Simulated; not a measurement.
## Simulated STM of 1T-HgF2, 2 layers, AA

Aim: Tersoff-Hamann images and vacuum spectra of 1T-HgF2, 2 layers, AA.

Calculated with an electronic-structure code; plane-wave DFT, LDA, built-in PAW, in the first sound run; inputs show where later runs differ.

### 1. The starting structure

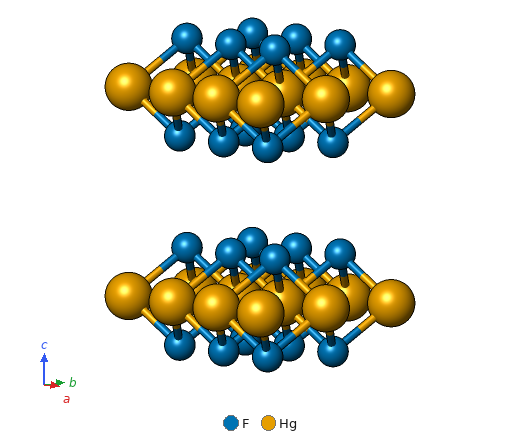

Start, viewed from the side, with the c axis up; fluorine blue, mercury orange. 3×2×1 cells are drawn. Some periodic images of atoms are drawn too.

The cell holds 6 atoms: 4 F and 2 Hg. Its edges and angles: a = 2.568 Å, b = 2.568 Å, c = 45.185 Å, α = 90.0°, β = 90.0°, γ = 120.0°. Vacuum lies along c.

### 2. Relaxation

The starting cell is a guess, so the in-plane lattice and the atoms are relaxed first, with the slab cut off from its images along the normal.

File input.yaml:

```yaml
crystal:
  lattice:
    - [2.568164, 0.0, 0.0]
    - [-1.284082, 2.2240952651, 0.0]
    - [0.0, 0.0, 45.185151715]
  atoms:
    - { symbol: F, position: [0.6666666667, 0.3333333333, 0.4215986729] }
    - { symbol: Hg, position: [0.0, 0.0, 0.4458608008] }
    - { symbol: F, position: [0.3333333333, 0.6666666667, 0.4701229287] }
    - { symbol: F, position: [0.6666666667, 0.3333333333, 0.5298770713] }
    - { symbol: Hg, position: [0.0, 0.0, 0.5541391992] }
    - { symbol: F, position: [0.3333333333, 0.6666666667, 0.5784013271] }
  periodic: [true, true, false]
kpoints:
  mp_grid: { grid: [12, 12, 1] }
hamiltonian:
  xc: lda
scf:
  occupations: { method: fermi_dirac, width: 0.05 }
  convergence: { dr2_threshold: 1.0e-09 }
relax:
  f_tol: 0.015
  max_steps: 90
  cell: {}
output:
  write_potential: true
  write_density: true
  volumetric_format: npy
```

Launch:

```console
$ dft run input.yaml --threads 2 --pin off --max-ram 3072MiB --backend cpu --events-out ev --progress --plain --runs-dir out
```

Numbers of over 12 decimals in the logs are rounded to 6 here.

Log:

```text
Warning: relax.cell: scf.convergence.dr2_threshold = 1e-9 eV is looser than the 2.05548149293e-10 eV advised for a relaxation that steers and ends on the stress (1e-10 eV for each atom of the cell: 6, times the square of relax.cell.stress_2d_tol = 0.05 N/m over 17.1 Å (the atoms' height at the walk's start and 5 Å past either face), 2.927e-2 GPa, over a crystal's default 0.05). What an SCF threshold leaves in a stress goes as its square root, and in the free energy as the threshold itself, and one threshold admits the most on a small cell: [figures from the program's tests cut] Set scf.convergence.dr2_threshold to 2.05548149293e-10 eV or tighter. [rest of the remark cut]
Engine: dft, aarch64-unknown-linux-gnu
Pseudopotentials: kind: paw
Pseudopotential: F, paw, valence charge 7, recommended cutoff 420 eV (normal), F.paw
Pseudopotential: Hg, paw, valence charge 20, recommended cutoff 420 eV (normal), Hg.paw
Functional definition: SPW92
  exchange = slater_x
  correlation = pw_c
Crystal: 6 atoms, lattice volume = 258.090 Å³
Basis set: ecut = 420 eV, 5173 PW (Γ)
Bands: 41, of which v1, the nominal top of the filled ones, is band 34 counted from 1 (33 counted from 0)
Symmetry: 12 space group operations
Space group: P-3m1 (ITA 164), of the structure as read, at distance tolerance 6.4e-5 Å
k-points: 19 of 144
Non-local potential: F, projectors of the file, l = 0: 2, l = 1: 2, l = 2: 1
Non-local potential: Hg, projectors of the file, l = 0: 3, l = 1: 2, l = 2: 2, l = 3: 1
PAW form: soft (Blöchl's): semilocal exchange-correlation on the pseudo side does not see the compensation charge
PAW frozen core: F, regenerated for the run's functional, and the local potential with it (the file was generated under x = pbe(κ = 0.804, μ = 0.219515), c = pbe(β = 0.066725))
PAW frozen core: Hg, regenerated for the run's functional, and the local potential with it (the file was generated under x = pbe(κ = 0.804, μ = 0.219515), c = pbe(β = 0.066725))
PAW one-centre angular grid: F, 110 points (default); XC on 64 Gauss nodes
PAW one-centre angular grid: Hg, 590 points (default); XC on 64 Gauss nodes
Initial density: superposition of atomic densities (neutral atoms: chi_scale 0, normalization atom), corrected by the library's trained network
Initial wavefunctions: pseudopotential atomic-orbital guess
Functional: x = slater, c = lda
SCF iter   1: F=—  HF=-30190.745838 eV  |F-HF|=—  |Δ(HF+E_count)|=         —  Δρ=1.12e-2  dr2=1.66e-1  ethr=1.77e-3  ⟨swp⟩=21.2  Hψ=7646  notcnv=0  defer=6
preconditioner: auto → Resta (q_TF=auto, 2.184 Å⁻¹)  ε∞=1.8  [insulator: Δε(μ)=1.098 eV  Ē_g=18.315 eV  σ=0.050 eV  W_gap=1.00  n_scr=30 (ndim 8)  ℏωp=16.7 eV  f_vac=0.785  D(μ)=0.00/eV (n_scr^D=0)  ε∞_Penn≈1.8  vacuum switching on, ρ_ref=2.4e-2 e/Å³]
SCF iter   2: F=—  HF=-30190.704639 eV  |F-HF|=—  |Δ(HF+E_count)|=   4.12e-2  Δρ=5.25e-3  dr2=2.06e-2  ethr=2.45e-4  ⟨swp⟩=5.6  Hψ=2159  notcnv=0  defer=37
SCF iter   3: F=—  HF=-30190.701963 eV  |F-HF|=—  |Δ(HF+E_count)|=   2.68e-3  Δρ=2.16e-3  dr2=9.41e-3  ethr=3.03e-5  ⟨swp⟩=4.5  Hψ=2283  notcnv=0  defer=37
SCF iter   4: F=—  HF=-30190.700187 eV  |F-HF|=—  |Δ(HF+E_count)|=   1.78e-3  Δρ=5.65e-4  dr2=4.19e-4  ethr=1.38e-5  ⟨swp⟩=3.8  Hψ=1700  notcnv=0  defer=37
SCF iter   5: F=—  HF=-30190.700207 eV  |F-HF|=—  |Δ(HF+E_count)|=   1.99e-5  Δρ=1.40e-4  dr2=2.39e-5  ethr=6.16e-7  ⟨swp⟩=4.0  Hψ=2162  notcnv=0  defer=37
SCF iter   6: F=—  HF=-30190.700204 eV  |F-HF|=—  |Δ(HF+E_count)|=   2.98e-6  Δρ=3.69e-5  dr2=1.40e-6  ethr=3.52e-8  ⟨swp⟩=3.3  Hψ=1868  notcnv=0  defer=37
SCF iter   7: F=—  HF=-30190.700150 eV  |F-HF|=—  |Δ(HF+E_count)|=   5.42e-5  Δρ=8.18e-6  dr2=1.21e-7  ethr=2.05e-9  ⟨swp⟩=3.4  Hψ=1968  notcnv=0  defer=40
SCF iter   8: F=—  HF=-30190.700150 eV  |F-HF|=—  |Δ(HF+E_count)|=   2.68e-8  Δρ=1.59e-6  dr2=5.07e-9  ethr=1.78e-10  ⟨swp⟩=3.5  Hψ=1886  notcnv=0  defer=40
SCF iter   9: F=-30190.700150 eV  HF=-30190.700150 eV  |F-HF|=5.09e-11  |Δ(HF+E_count)|=  9.39e-10  Δρ=3.50e-7  dr2=2.77e-10  ethr=1.47e-12  ⟨swp⟩=16.0  Hψ=8208  notcnv=0
SCF 1 converged in 9 iterations: F = -30190.700150 eV  dr2 = 2.77e-10
  greatest PAW one-centre occupation: 1.002 electrons in one spin orbital (limit 2), on the Hg atom at site 4 (counted from 0), in its partial waves of l = 1
relax step   1: F+E_penalty+E_count = -30190.70014981 eV  Δ(F+E_penalty+E_count) = +0.000e0 eV  max|allowed force component| = 1.911e1 eV/Å  Δτ_max = 0.0000 Å  P = +292.205 N/m  Ω = 258.090 Å³  fix = [c, alpha, beta]  reactions: c +0.000 N/m  (9 SCF iters, accepted)
Crystal: 6 atoms, lattice volume = 281.999 Å³
Basis set: ecut = 420 eV, 5605 PW (Γ)
Initial density: handed on by an earlier stage of this run
Initial wavefunctions: those handed on with the density
iter 1 solved again at ethr=1.77e-3 eV; its pass at ethr=3.10e-3 eV (dr2=1.20e0 eV) is discarded
SCF iter   1: F=—  HF=-30207.486433 eV  |F-HF|=—  |Δ(HF+E_count)|=         —  Δρ=2.49e-2  dr2=1.20e0  ethr=1.77e-3  ⟨swp⟩=2.5  Hψ=6334  notcnv=0
preconditioner: auto → Resta (q_TF=auto, 2.152 Å⁻¹)  ε∞=2.0  [insulator: Δε(μ)=0.902 eV  Ē_g=16.288 eV  σ=0.050 eV  W_gap=1.00  n_scr=30 (ndim 8)  ℏωp=15.9 eV  f_vac=0.779  D(μ)=0.00/eV (n_scr^D=0)  ε∞_Penn≈2.0  vacuum switching on, ρ_ref=1.9e-2 e/Å³]
SCF iter   2: F=—  HF=-30207.013380 eV  |F-HF|=—  |Δ(HF+E_count)|=   4.73e-1  Δρ=7.17e-3  dr2=9.83e-2  ethr=1.77e-3  ⟨swp⟩=4.7  Hψ=2338  notcnv=0  defer=30
SCF iter   3: F=—  HF=-30206.987963 eV  |F-HF|=—  |Δ(HF+E_count)|=   2.54e-2  Δρ=1.95e-3  dr2=8.01e-3  ethr=1.45e-4  ⟨swp⟩=4.7  Hψ=2269  notcnv=0  defer=49
SCF iter   4: F=—  HF=-30206.985778 eV  |F-HF|=—  |Δ(HF+E_count)|=   2.19e-3  Δρ=9.02e-4  dr2=7.61e-4  ethr=1.18e-5  ⟨swp⟩=3.8  Hψ=1920  notcnv=0  defer=49
SCF iter   5: F=—  HF=-30206.985755 eV  |F-HF|=—  |Δ(HF+E_count)|=   2.31e-5  Δρ=2.05e-4  dr2=7.69e-5  ethr=1.12e-6  ⟨swp⟩=3.2  Hψ=1755  notcnv=0  defer=49
SCF iter   6: F=—  HF=-30206.985737 eV  |F-HF|=—  |Δ(HF+E_count)|=   1.78e-5  Δρ=6.74e-5  dr2=5.73e-6  ethr=1.13e-7  ⟨swp⟩=3.6  Hψ=1914  notcnv=0  defer=49
SCF iter   7: F=—  HF=-30206.985677 eV  |F-HF|=—  |Δ(HF+E_count)|=   5.98e-5  Δρ=2.79e-5  dr2=1.92e-6  ethr=8.43e-9  ⟨swp⟩=3.3  Hψ=1903  notcnv=0  defer=49
SCF iter   8: F=—  HF=-30206.985677 eV  |F-HF|=—  |Δ(HF+E_count)|=   4.36e-7  Δρ=5.23e-6  dr2=3.23e-8  ethr=2.82e-9  ⟨swp⟩=3.8  Hψ=1583  notcnv=0  defer=49
SCF iter   9: F=—  HF=-30206.985677 eV  |F-HF|=—  |Δ(HF+E_count)|=   3.95e-9  Δρ=1.15e-6  dr2=2.00e-9  ethr=4.75e-11  ⟨swp⟩=3.8  Hψ=2001  notcnv=0  defer=49
[...]
relax step  22: F+E_penalty+E_count = -30216.41095788 eV  Δ(F+E_penalty+E_count) = -1.359e-1 eV  max|allowed force component| = 1.098e-2 eV/Å  Δτ_max = 0.0000 Å  P = +1.283 N/m  Ω = 495.160 Å³  fix = [c, alpha, beta]  reactions: c +0.000 N/m  stress off target by 1.28e0 N/m on what of the cell is left free  SCF on the basis re-selected at this cell (its energy is not comparable with the rows above)  (8 SCF iters)
relax step  23: F+E_penalty+E_count = -30216.41160389 eV  Δ(F+E_penalty+E_count) = -6.460e-4 eV  max|allowed force component| = 3.267e-3 eV/Å  Δτ_max = 0.0731 Å  P = +0.151 N/m  Ω = 504.806 Å³  energy of the carried Pulay correction = -9.101e-3 eV  fix = [c, alpha, beta]  reactions: c +0.000 N/m  (9 SCF iters, accepted)
relax step  24: F+E_penalty+E_count = -30216.41009838 eV  Δ(F+E_penalty+E_count) = +1.506e-3 eV  max|allowed force component| = 2.143e-3 eV/Å  Δτ_max = 0.0187 Å  P = +0.000 N/m  Ω = 506.477 Å³  energy of the carried Pulay correction = -1.082e-2 eV  fix = [c, alpha, beta]  reactions: c +0.000 N/m  (8 SCF iters, accepted)
relax step  25: F+E_penalty+E_count = -30216.42143610 eV  Δ(F+E_penalty+E_count) = -1.134e-2 eV  max|allowed force component| = 2.521e-3 eV/Å  Δτ_max = 0.0000 Å  P = +0.072 N/m  Ω = 506.477 Å³  fix = [c, alpha, beta]  reactions: c +0.000 N/m  stress off target by 7.19e-2 N/m on what of the cell is left free  SCF on the basis re-selected at this cell (its energy is not comparable with the rows above)  (6 SCF iters)
relax step  26: F+E_penalty+E_count = -30216.42111238 eV  Δ(F+E_penalty+E_count) = +3.237e-4 eV  max|allowed force component| = 2.189e-3 eV/Å  Δτ_max = 0.0004 Å  P = -0.014 N/m  Ω = 506.872 Å³  energy of the carried Pulay correction = -3.398e-4 eV  fix = [c, alpha, beta]  reactions: c -0.000 N/m  (6 SCF iters, accepted)
iter 1 solved again at ethr=2.55e-6 eV; its pass at ethr=3.10e-3 eV (dr2=1.73e-3 eV) is discarded
SCF iter   1: F=—  HF=-30216.420674 eV  |F-HF|=—  |Δ(HF+E_count)|=         —  Δρ=2.44e-5  dr2=8.38e-8  ethr=2.55e-6  ⟨swp⟩=5.0  Hψ=7950  notcnv=0  defer=1
eigensolver tolerance schedule: the retry pair's looser diagonalisation over-reported the residual by 20704.90 of it (diagonalisation noise at an unbounded share of the residual, at the tolerance the schedule requests for it); recorded, not acted on — ethr = c·dr2/N_el stays at c = 1.0e-1
preconditioner: auto → Resta (q_TF=auto, 1.952 Å⁻¹)  ε∞=1.8  [insulator: Δε(μ)=1.138 eV  Ē_g=13.407 eV  σ=0.050 eV  W_gap=1.00  n_scr=28 (ndim 8)  ℏωp=11.9 eV  f_vac=0.823  D(μ)=0.00/eV (n_scr^D=0)  ε∞_Penn≈1.8  vacuum switching on, ρ_ref=1.3e-2 e/Å³]
SCF iter   2: F=—  HF=-30216.421150 eV  |F-HF|=—  |Δ(HF+E_count)|=   4.76e-4  Δρ=1.23e-5  dr2=3.85e-8  ethr=1.23e-10  ⟨swp⟩=5.9  Hψ=3222  notcnv=0
SCF iter   3: F=—  HF=-30216.421316 eV  |F-HF|=—  |Δ(HF+E_count)|=   1.66e-4  Δρ=5.72e-6  dr2=8.65e-9  ethr=5.66e-11  ⟨swp⟩=2.7  Hψ=1384  notcnv=0
iter 4 met the thresholds in force, and the SCF goes on: an eigenvalue changes by 2.37 meV, over its tolerance of 1.10 meV (output.eigenvalues, Limitations)
SCF iter   4: F=-30216.421409 eV  HF=-30216.421408 eV  |F-HF|=1.18e-6  |Δ(HF+E_count)|=   9.24e-5  Δρ=4.17e-7  dr2=5.89e-10  ethr=1.47e-12  ⟨swp⟩=21.8  Hψ=7984  notcnv=0
SCF iter   5: F=-30216.421409 eV  HF=-30216.421409 eV  |F-HF|=8.38e-9  |Δ(HF+E_count)|=   1.17e-6  Δρ=1.96e-7  dr2=1.52e-10  ethr=1.00e-12  ⟨swp⟩=10.3  Hψ=5687  notcnv=0
SCF 27 converged in 5 iterations: F = -30216.421409 eV  dr2 = 1.52e-10
relax step  27: F+E_penalty+E_count = -30216.42140910 eV  Δ(F+E_penalty+E_count) = -2.967e-4 eV  max|allowed force component| = 2.178e-3 eV/Å  Δτ_max = 0.0000 Å  P = -0.011 N/m  Ω = 506.872 Å³  fix = [c, alpha, beta]  reactions: c -0.000 N/m  stress off target by 1.15e-2 N/m on what of the cell is left free  SCF on the basis re-selected at this cell (its energy is not comparable with the rows above)  (5 SCF iters)
basis re-selected at this cell: Δ(F+E_penalty+E_count) = -2.967e-4 eV, ΔP = +0.002 N/m vs the last step (what re-selecting the basis moved, of the pressure what is left beyond the Pulay correction that the steps carried, after the strain that the cell walked since its last selection, with what the two solves' SCF thresholds leave and, on support functions, any second-order correction that the steps lacked; it is no m [...]
WARN: The output density's exchange-correlation potential varies sharply where the density is thin. Do not read a vacuum level from v_tot or v_xc, or from such a field of the output density. On a cell that repeats whose density bears no net charge and no dipole along the vacuum's axis use v_es (v_loc + v_h of the components); under efield.dipole_correction with no amplitude use v_es + v_field, which holds any externa [...]
SCF converged after 5 iterations
an eigenvalue changed by more than its tolerance at an iteration that met the thresholds in force, so the SCF went on 1 time: the last check found none over its tolerance
Free energy (F): -30216.421409 eV
Harris-Foulkes:  -30216.421409 eV  (|F-HF|=8.38e-9)
Internal energy: -30216.421408 eV  (E = F + TS)
E sigma→0 (E₀):  -30216.421409 eV
Entropy (-TS):   -0.000001 eV (-0.000 meV/atom)
Fermi energy:    -7.411781 eV
--- Per-component energies (eV) ---
  E_band       = -2028.860295
  E_kinetic    = 2020.549290
  E_local      = -344891.338932  (includes V_loc(G=0)·N_el)
  E_nonlocal   = 472.982749
  E_hartree    = 171223.469269
  E_xc         = -743.008543
  E_vxc        = -918.958607  (∫ρ·V_xc dr)
  E_paw        = -20059.840304  (= ΣΔE_a)
  E_vpaw       = -1159.043423  (= ΣTr[D̂ρ^β])
  E_aug_tail   = 0.009709  (compensation charges beyond the density's cutoff)
  E_ewald      = 161759.150161
  E_core_change = 1.605192  (= ΣΔE_core)
  E_smearing   = -0.000001  (= −TS)
  E_closure    = 0.000000  (closes the sum)
  Σ components = -30216.421409   (vs F -30216.421409, Δ=0.00e0)
--- Forces (eV/Å), atoms counted from 1 ---
  atom   1  F      0.00000000     0.00000000     0.00170384
  atom   2  Hg     0.00000000     0.00000000     0.00043663
  atom   3  F      0.00000000    -0.00000000    -0.00217800
  atom   4  F      0.00000000     0.00000000     0.00217800
  atom   5  Hg     0.00000000    -0.00000000    -0.00043663
  atom   6  F      0.00000000    -0.00000000    -0.00170384
  max |Σ_I F_I| component: 3.24e-17 eV/Å
--- 2D stress c σ (N/m, compression-positive) ---
       -0.011467       0.000000       0.000000
        0.000000      -0.011467       0.000000
        0.000000       0.000000      -0.000000
  P = ½ c Tr σ = -0.0115 N/m
--- Band table (eV; the first three rows and the last of 19) ---
  k-point 0: bands = [... 30 lower, -8.1931, -8.1931, -8.0315, -8.0315, -6.8934, -5.6469, -2.1055, -0.7283, ... 3 higher]
  k-point 1: bands = [... 30 lower, -8.2948, -8.2312, -8.1765, -8.0616, -6.6650, -5.5145, -1.9745, -0.6220, ... 3 higher]
  k-point 2: bands = [... 30 lower, -8.5617, -8.5040, -8.3184, -8.1349, -6.0711, -5.1467, -1.6250, -0.3206, ... 3 higher]
  k-point 18: bands = [... 30 lower, -9.1096, -9.1096, -8.7455, -8.7455, -3.3518, -2.9341, 0.5132, 1.6687, ... 3 higher]
  the weakly bound empty levels are not read free of the cell's end (no_gap_told)
--- Relaxed structure (22 steps of the walk, 22 accepted, 5 SCFs on fresh bases) ---
  F+E_penalty+E_count = -30216.42140910 eV   max|allowed force component| = 2.178e-3 eV/Å   (the final SCF, on the basis selected at the relaxed cell)
  cell:  # Å, volume = 506.8719 Å³
    - [3.599034, 0.0, 0]
    - [-1.799517, 3.116855, 0]
    - [0, 0, 45.185151715]
  atoms:
    - { symbol: F, position: [0.666667, 0.333333, 0.438721] }
    - { symbol: Hg, position: [3.1651397419395753e-17, 0, 0.459893] }
    - { symbol: F, position: [0.333333, 0.666667, 0.480649] }
    - { symbol: F, position: [0.666667, 0.333333, 0.519351] }
    - { symbol: Hg, position: [-3.165139741939575e-17, 0, 0.540107] }
    - { symbol: F, position: [0.333333, 0.666667, 0.561279] }
```

The job ended after 8.4 min (2 threads of Arm Neoverse N1, shared host; peak memory 0.77 GiB).

The steps of the relaxation (22 of 27):

```
step  energy less that of the first step (eV)  largest force component (eV/Å)  volume (Å³)
   1                                   0.0000                         19.1088       258.09
   2                                 -16.2855                          7.7719       282.00
   3                                 -21.2070                          3.1371       305.70
   5                                 -22.9246                          0.2689       344.74
   6                                 -22.9395                          0.0060       343.91
   7                                 -22.9402                          0.0037       343.42
  8*                                 -23.8263                          0.0220       343.42
  10                                 -24.7186                          0.2116       404.73
  11                                 -24.7896                          0.1629       432.85
  12                                 -24.8064                          0.0699       432.62
  13                                 -24.8119                          0.0751       433.55
  15                                 -24.8137                          0.0033       434.20
 16*                                 -25.3309                          0.0179       434.20
  17                                 -25.5317                          0.0263       462.70
  18                                 -25.5720                          0.0328       492.99
  20                                 -25.5726                          0.0711       495.82
  21                                 -25.5749                          0.0109       495.16
 22*                                 -25.7108                          0.0110       495.16
  23                                 -25.7115                          0.0033       504.81
 25*                                 -25.7213                          0.0025       506.48
  26                                 -25.7210                          0.0022       506.87
 27*                                 -25.7213                          0.0022       506.87
```

Relaxation steps marked * repeat the geometry before them on a plane-wave basis chosen anew for their cell, so energy and pressure can jump there. Other such steps can lie between the rows shown.

The run keeps the 12 symmetry operations that it works with, so distortions that break them were not tested.

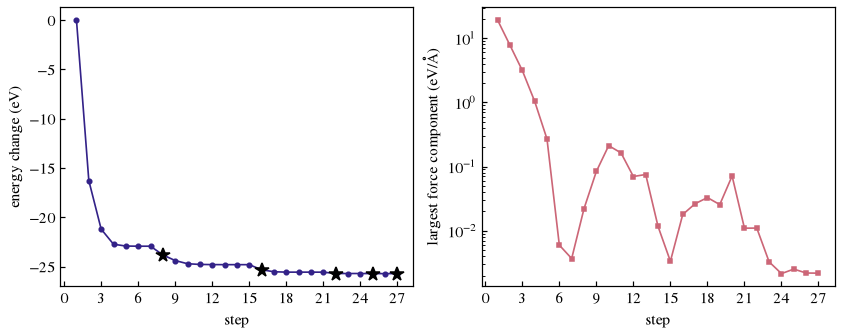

Energy and largest force along the relaxation. Stars mark steps on a basis chosen anew.

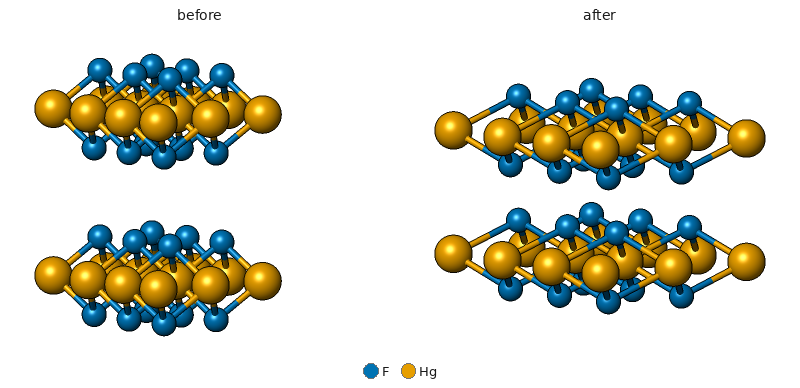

Before and after, at one scale.

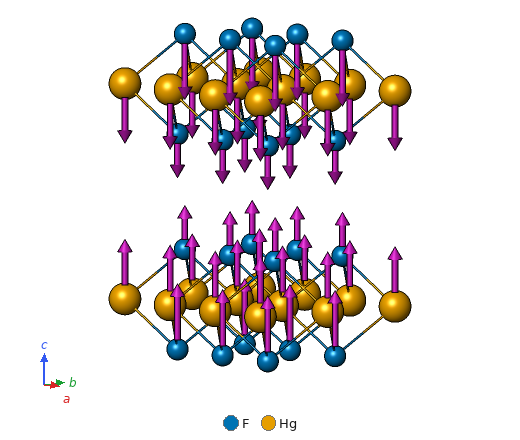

Displacements in the relaxation, exaggerated, measured against the changing cell; the longest in the cell stands for 0.77 Å. 3×2×1 cells are drawn. Some periodic images of atoms are drawn too.

```
cell as run  before  after   change
      a (Å)   2.568  3.599  +40.1 %
      b (Å)   2.568  3.599  +40.1 %
```

The atoms that moved most (Å, along periodic axes as changes of fractional coordinates times the final cell, across vacuum about the mean position):

```
atom     dx     dy      dz  length
  F1  0.000  0.000   0.774   0.774
  F6  0.000  0.000  -0.774   0.774
 Hg5  0.000  0.000  -0.634   0.634
 Hg2  0.000  0.000   0.634   0.634
  F4  0.000  0.000  -0.476   0.476
  F3  0.000  0.000   0.476   0.476
```

Final coordinates:

```xyz
6
Lattice="3.5990 0.0000 0.0000 -1.7995 3.1169 0.0000 0.0000 0.0000 45.1852" Properties=species:S:1:pos:R:3
F     1.7995    1.0390   19.8237
Hg    0.0000    0.0000   20.7804
F     0.0000    2.0779   21.7182
F     1.7995    1.0390   23.4669
Hg    0.0000    0.0000   24.4048
F     0.0000    2.0779   25.3615
```

The lattice constant a goes from 2.568 to 3.599 Å.

[end of part 1 of 3]

[Logs are printed without paths, hosts, clocks, repeated set-up lines and the standing remarks that a program may print on its own settings, such as how far it seeks lower states.]

[Hosts, paths, dates, database ids (printed as entryN), source tags and the programs' standing remarks are cut or masked in the printed files.]
